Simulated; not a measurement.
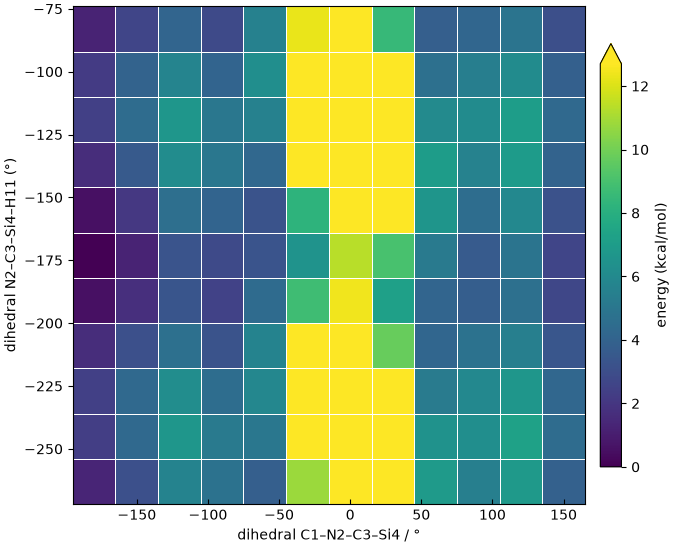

Energy landscape of C₂H₉NSi, SMILES CNC[SiH3]. First axis: dihedral C1–N2–C3–Si4. Second axis: dihedral N2–C3–Si4–H11. Nothing is relaxed (all other coordinates rigid). Grid: 12 × 11 points. Points are written as (first, second). All energies are given in kcal/mol relative to the lowest grid point. Energies and slopes of some neighbouring points disagree (a jump in structure or state, or too coarse a mesh). The calculation used an electronic-structure code, RKS PBE0-D4/def2-SVP.

Drawn: one coloured cell a grid point, one colour for all values above the top of the scale. 

Q: Where are the lowest and the highest points?

A: The lowest grid point is at (−180°, −173°). Some other grid points that lie below all their computed neighbours, which need not make them true minima: (−90°, −191°) (2.5 kcal/mol higher); (90°, −173°) (3.6 kcal/mol higher). The highest grid point, (0°, −119°), lies 23.3 kcal/mol above the lowest. At the highest point the unbonded atoms C1···Si4 come to 2.75 Å, against 4.10 Å at the lowest; the sum of their van der Waals radii is about 4.0 Å.

The values on the grid:

```
dihedral N2–C3–Si4–H11 ↓, dihedral C1–N2–C3–Si4 →  −180  −150  −120  −90  −60   −30     0    30   60   90  120  150
                                              −83   1.2   2.6   4.1  2.8  5.5  12.3  16.1   8.5  3.8  4.2  4.9  3.0
                                             −101   2.2   4.0   5.7  4.0  6.2  17.1  21.6  13.8  4.7  5.4  6.1  3.8
                                             −119   2.4   4.4   6.7  5.0  5.5  17.7  23.3  19.6  6.0  6.1  7.0  4.3
                                             −137   1.6   3.6   6.1  5.0  4.2  13.1  20.3  19.9  6.9  5.6  6.9  4.0
                                             −155   0.5   2.1   4.6  4.0  3.3   8.2  14.9  14.5  6.6  4.5  5.9  3.2
                                             −173   0.0   1.2   3.3  2.9  3.3   6.5  11.4   9.0  5.2  3.6  4.9  2.6
                                             −191   0.5   1.7   3.3  2.5  4.4   8.7  12.4   7.2  4.1  3.7  4.6  2.7
                                             −209   1.6   3.1   4.7  3.2  5.7  13.4  17.3   9.8  4.1  4.8  5.4  3.4
                                             −227   2.4   4.3   6.2  4.5  5.9  17.0  21.6  15.4  5.2  5.9  6.7  4.2
                                             −245   2.3   4.3   6.7  5.2  5.0  15.7  21.6  19.4  6.4  6.2  7.3  4.4
                                             −263   1.3   3.1   5.7  4.8  3.8  10.8  17.6  17.5  6.9  5.4  6.8  3.9
```

Each point was launched as `dft run input.yaml --threads 1 --pin off --max-ram 2560MiB --backend cpu --events-out ev --progress --plain --runs-dir out`. Time for the 132 points that were run: 12 min on 1 thread of Arm Neoverse V1, with other jobs on the host.
